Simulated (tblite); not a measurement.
# Geometry relaxation of C$_{3}$H$_{10}$OSi (part 2 of 2)

C$_{3}$H$_{10}$OSi; GFN2-xTB geometry optimisation, gas phase (tblite 0.8.0). 

Geometry of the input (Å):
```
C  -1.4402  1.0874  0.0078
Si -0.0165  -0.0114  0.0340
C  1.6713  0.6970  0.3166
C  -0.2075  -1.8160  -0.1127
H  -1.2316  2.0140  -0.5324
H  -1.6887  1.4047  1.0436
H  -2.3560  0.6210  -0.4108
H  1.9811  1.1961  -0.6270
H  2.4196  -0.0528  0.5818
H  1.6156  1.5014  1.0776
H  0.6779  -2.3107  -0.5395
H  -1.1185  -2.1199  -0.6502
H  -0.3209  -2.2344  0.9508
O  0.0768  -0.2153  1.8950
H  0.1016  -0.2985  2.8790
```

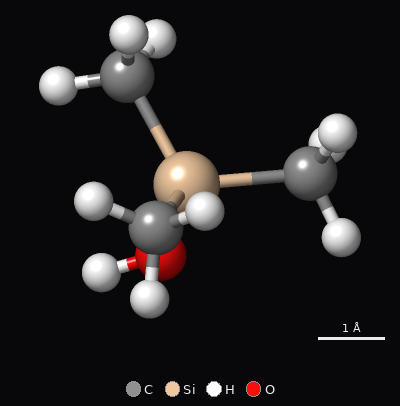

Fig. 1: The geometry at step 121 of the log (ball-and-stick view, seen at a tilt).

Trajectory as extended XYZ, continued:
```
15
Properties=species:S:1:pos:R:3:forces:R:3 step=61 energy=-471.92820
C    -1.4658    1.0889    0.0583   -0.0040   0.0040   0.0010
Si   -0.0561   -0.0240    0.6814   -0.0070  -0.0030  -0.0060
C     1.6663    0.6987    0.2921   -0.0010   0.0080   0.0020
C    -0.1702   -1.7777   -0.0708    0.0000  -0.0100   0.0040
H    -1.1112    1.8258   -0.6550   -0.0010  -0.0030   0.0000
H    -1.9259    1.6197    0.8846    0.0130   0.0110   0.0040
H    -2.2418    0.5080   -0.4301   -0.0020   0.0140   0.0030
H     1.7778    0.9258   -0.7631   -0.0040  -0.0080   0.0010
H     2.4593    0.0043    0.5579    0.0000   0.0050   0.0040
H     1.8395    1.6182    0.8435   -0.0060   0.0070  -0.0030
H     0.7333   -2.0534   -0.6056   -0.0020  -0.0040   0.0020
H    -0.9953   -1.8574   -0.7714    0.0110  -0.0070  -0.0050
H    -0.3344   -2.5237    0.7016    0.0030  -0.0100  -0.0010
O    -0.3027   -0.0638    2.3027    0.0000   0.0060   0.0020
H     0.2913   -0.5268    2.8874   -0.0010  -0.0090  -0.0070
15
Properties=species:S:1:pos:R:3:forces:R:3 step=73 energy=-471.93077
C    -1.4555    1.1067    0.0678   -0.0180   0.0010   0.0060
Si   -0.0588   -0.0307    0.6767   -0.0180   0.0220  -0.0070
C     1.6546    0.7073    0.2794   -0.0050   0.0100   0.0050
C    -0.1568   -1.7897   -0.0661   -0.0050  -0.0120   0.0010
H    -1.0999    1.8191   -0.6705   -0.0130  -0.0210   0.0200
H    -1.8695    1.6653    0.9010    0.0190   0.0190  -0.0200
H    -2.2688    0.5464   -0.3827    0.0140  -0.0070  -0.0010
H     1.7728    0.8919   -0.7836    0.0120  -0.0140   0.0100
H     2.4587    0.0439    0.5871    0.0050   0.0070  -0.0080
H     1.7977    1.6539    0.7925    0.0030   0.0000  -0.0040
H     0.7596   -2.0622   -0.5803   -0.0040  -0.0040  -0.0060
H    -0.9668   -1.8809   -0.7824    0.0060   0.0120  -0.0140
H    -0.3312   -2.5347    0.7053    0.0010   0.0060   0.0110
O    -0.3037   -0.0658    2.2984   -0.0190  -0.0110  -0.0120
H     0.2316   -0.6078    2.8708    0.0220  -0.0090   0.0170
15
Properties=species:S:1:pos:R:3:forces:R:3 step=85 energy=-471.93224
C    -1.4569    1.1135    0.0743    0.0030  -0.0060  -0.0020
Si   -0.0646   -0.0302    0.6818    0.0040  -0.0110   0.0010
C     1.6471    0.7113    0.2823    0.0000   0.0020   0.0030
C    -0.1513   -1.7863   -0.0716   -0.0080   0.0050   0.0060
H    -1.1005    1.7909   -0.6950   -0.0070  -0.0060  -0.0150
H    -1.8442    1.7147    0.8898    0.0210  -0.0070   0.0170
H    -2.2881    0.5539   -0.3418   -0.0030  -0.0130   0.0050
H     1.7740    0.8583   -0.7856    0.0090   0.0010   0.0110
H     2.4547    0.0658    0.6184   -0.0050   0.0080   0.0020
H     1.7781    1.6763    0.7630    0.0040   0.0010  -0.0010
H     0.7730   -2.0644   -0.5692   -0.0110   0.0130   0.0040
H    -0.9486   -1.8758   -0.8022    0.0050   0.0060  -0.0040
H    -0.3405   -2.5258    0.7015   -0.0110  -0.0170  -0.0130
O    -0.3083   -0.0988    2.3032    0.0010   0.0140  -0.0090
H     0.2400   -0.6407    2.8646   -0.0010   0.0110  -0.0050
15
Properties=species:S:1:pos:R:3:forces:R:3 step=97 energy=-471.94318
C    -1.4607    1.0830    0.0963   -0.0050   0.0220   0.0080
Si   -0.0503   -0.0439    0.6833   -0.0100  -0.0100  -0.0050
C     1.6555    0.7302    0.3213    0.0240  -0.0060  -0.0180
C    -0.1684   -1.7694   -0.1320    0.0200  -0.0050   0.0010
H    -1.2166    1.5646   -0.8454   -0.0120  -0.0050   0.0090
H    -1.6592    1.8591    0.8285    0.0000   0.0010  -0.0260
H    -2.3799    0.5240   -0.0477    0.0000   0.0120   0.0130
H     1.8731    0.7451   -0.7423   -0.0080   0.0080   0.0220
H     2.4603    0.1839    0.8086   -0.0340   0.0000  -0.0170
H     1.6983    1.7555    0.6781    0.0050  -0.0120  -0.0060
H     0.7819   -2.0896   -0.5475    0.0110  -0.0120   0.0030
H    -0.8918   -1.7805   -0.9414    0.0210   0.0150   0.0050
H    -0.4813   -2.5219    0.5864   -0.0030   0.0060   0.0030
O    -0.2917   -0.1385    2.3027    0.0120  -0.0240   0.0220
H     0.2948   -0.6388    2.8646   -0.0190   0.0100  -0.0150
15
Properties=species:S:1:pos:R:3:forces:R:3 step=109 energy=-471.94823
C    -1.4649    1.0813    0.1217   -0.0330  -0.0310   0.0250
Si   -0.0519   -0.0526    0.6871    0.0130   0.0150   0.0060
C     1.6463    0.7445    0.3382    0.0010  -0.0070   0.0150
C    -0.1544   -1.7575   -0.1690    0.0020  -0.0060  -0.0050
H    -1.3459    1.3647   -0.9184   -0.0030   0.0170  -0.0200
H    -1.5024    1.9889    0.7146    0.0150   0.0050  -0.0030
H    -2.4263    0.5873    0.2220    0.0040   0.0030   0.0010
H     1.9351    0.6464   -0.7024   -0.0090   0.0050  -0.0220
H     2.4293    0.2851    0.9363    0.0050   0.0030  -0.0100
H     1.6361    1.8046    0.5745    0.0120  -0.0140   0.0120
H     0.8158   -2.1236   -0.4907    0.0180   0.0210   0.0090
H    -0.7878   -1.7102   -1.0486    0.0080  -0.0260  -0.0220
H    -0.5787   -2.5052    0.4946   -0.0260   0.0070   0.0050
O    -0.2939   -0.1976    2.3025   -0.0080   0.0140   0.0010
H     0.3075   -0.6935    2.8510    0.0020  -0.0070   0.0100
15
Properties=species:S:1:pos:R:3:forces:R:3 step=121 energy=-471.95183
C    -1.4878    1.0789    0.1459   -0.0500  -0.0420   0.0280
Si   -0.0556   -0.0428    0.6849   -0.0080  -0.0310   0.0340
C     1.6511    0.7395    0.3426   -0.0180   0.0130   0.0080
C    -0.1360   -1.7369   -0.1967    0.0430  -0.0050   0.0360
H    -1.5111    1.1934   -0.9314    0.0060   0.0310  -0.0560
H    -1.4131    2.0679    0.5854    0.0150  -0.0100   0.0090
H    -2.4400    0.6548    0.4521    0.0270   0.0220   0.0000
H     1.9483    0.6122   -0.6926    0.0030   0.0240  -0.0180
H     2.4270    0.2939    0.9600   -0.0140  -0.0200  -0.0080
H     1.6449    1.8042    0.5539    0.0100   0.0130  -0.0020
H     0.8569   -2.1416   -0.3727   -0.0050  -0.0130  -0.0080
H    -0.6308   -1.6677   -1.1605    0.0120  -0.0010   0.0290
H    -0.6797   -2.4635    0.4007   -0.0330   0.0150  -0.0290
O    -0.3016   -0.2088    2.2987    0.0310  -0.0200   0.0010
H     0.2914   -0.7208    2.8433   -0.0210   0.0240  -0.0230
15
Properties=species:S:1:pos:R:3:forces:R:3 step=134 energy=-471.96091
C    -1.5185    1.0699    0.1501    0.0330   0.0030   0.0810
Si   -0.0737   -0.0431    0.6842   -0.0220   0.0130   0.0150
C     1.6354    0.7188    0.3200    0.0380   0.0040  -0.0070
C    -0.1001   -1.7400   -0.1838    0.0190  -0.0190  -0.0240
H    -1.6269    1.1102   -0.9263    0.0130  -0.0190  -0.0720
H    -1.3824    2.0858    0.5058    0.0290   0.0200   0.0060
H    -2.4520    0.7091    0.5679   -0.0170  -0.0390  -0.0110
H     1.8181    0.7786   -0.7483    0.0110   0.0310   0.0200
H     2.4362    0.1192    0.7500   -0.0490   0.0320  -0.0210
H     1.7256    1.7208    0.7270    0.0040   0.0230  -0.0020
H     0.8724   -2.2208   -0.1300   -0.0020  -0.0570   0.0490
H    -0.3428   -1.6502   -1.2359   -0.0400   0.0330  -0.0560
H    -0.8292   -2.4090    0.2600   -0.0220  -0.0240   0.0290
O    -0.3185   -0.1934    2.2980   -0.1330   0.0990  -0.0970
H     0.3205   -0.5931    2.8748    0.1380  -0.1000   0.0910
15
Properties=species:S:1:pos:R:3:forces:R:3 step=146 energy=-471.97214
C    -1.4978    1.0564    0.1309    0.0160  -0.0110  -0.0090
Si   -0.0566   -0.0436    0.6914    0.0300  -0.0280   0.0220
C     1.6314    0.7541    0.2972   -0.0140  -0.0070  -0.0120
C    -0.1257   -1.7617   -0.1380   -0.0010   0.0030  -0.0250
H    -1.4874    1.1887   -0.9461   -0.0230   0.0110  -0.0050
H    -1.4367    2.0388    0.5865   -0.0130   0.0110   0.0060
H    -2.4552    0.6252    0.4053    0.0220   0.0000  -0.0020
H     1.7323    0.9661   -0.7613    0.0010   0.0170  -0.0230
H     2.4547    0.1009    0.5716    0.0190  -0.0160   0.0190
H     1.7658    1.6894    0.8325   -0.0210   0.0010   0.0010
H     0.8049   -2.3114   -0.0149   -0.0400   0.0250  -0.0030
H    -0.3140   -1.6767   -1.2041    0.0310  -0.0150   0.0190
H    -0.9224   -2.3688    0.2820   -0.0020   0.0070   0.0100
O    -0.2741   -0.1654    2.3115   -0.0060   0.0050   0.0190
H     0.3448   -0.6293    2.8689   -0.0010  -0.0040  -0.0170
15
Properties=species:S:1:pos:R:3:forces:R:3 step=158 energy=-471.97395
C    -1.4939    1.0612    0.1296    0.0010   0.0050   0.0120
Si   -0.0514   -0.0408    0.6843    0.0020  -0.0090   0.0010
C     1.6320    0.7605    0.2825    0.0090  -0.0010   0.0050
C    -0.1256   -1.7667   -0.1257   -0.0040  -0.0080  -0.0030
H    -1.5028    1.1960   -0.9474    0.0040  -0.0090   0.0120
H    -1.4331    2.0442    0.5861    0.0040  -0.0140  -0.0030
H    -2.4442    0.6255    0.4192   -0.0150   0.0030  -0.0090
H     1.7158    1.0124   -0.7694    0.0010   0.0020   0.0050
H     2.4614    0.1005    0.5234   -0.0090  -0.0010   0.0000
H     1.7696    1.6756    0.8511    0.0030   0.0120  -0.0130
H     0.7798   -2.3371    0.0655   -0.0120  -0.0010  -0.0030
H    -0.2437   -1.7005   -1.2023    0.0110   0.0020   0.0040
H    -0.9622   -2.3441    0.2580    0.0040   0.0150  -0.0050
O    -0.2652   -0.1574    2.3060    0.0080  -0.0040   0.0110
H     0.3276   -0.6667    2.8525   -0.0070   0.0100  -0.0140
15
Properties=species:S:1:pos:R:3:forces:R:3 step=170 energy=-471.97531
C    -1.5010    1.0503    0.1409    0.0020  -0.0010   0.0030
Si   -0.0490   -0.0420    0.6886    0.0050   0.0020   0.0020
C     1.6288    0.7674    0.2773   -0.0030   0.0010   0.0000
C    -0.1224   -1.7631   -0.1304    0.0020   0.0020   0.0070
H    -1.5488    1.1306   -0.9402   -0.0030   0.0060   0.0030
H    -1.4105    2.0534    0.5448   -0.0040  -0.0040  -0.0010
H    -2.4449    0.6420    0.4867   -0.0010   0.0030  -0.0040
H     1.6957    1.0392   -0.7707    0.0010  -0.0060  -0.0030
H     2.4600    0.1012    0.4918    0.0040  -0.0010   0.0020
H     1.7781    1.6728    0.8583   -0.0040   0.0040   0.0000
H     0.7153   -2.3865    0.1705    0.0030  -0.0020   0.0010
H    -0.0997   -1.6930   -1.2125    0.0010   0.0010  -0.0080
H    -1.0331   -2.2872    0.1437   -0.0080  -0.0030  -0.0010
O    -0.2546   -0.1621    2.3109    0.0010  -0.0010  -0.0010
H     0.3502   -0.6603    2.8538    0.0020   0.0000   0.0010
```

Results in brief:

- outcome: converged
- total energy: −471.9753 eV
- hardware: 1 CPU thread, shared host
- wall time: 1.3 s
- peak memory: 0.45 GiB

Hardware used: one thread of Arm Neoverse V2. The machine was shared with other jobs.
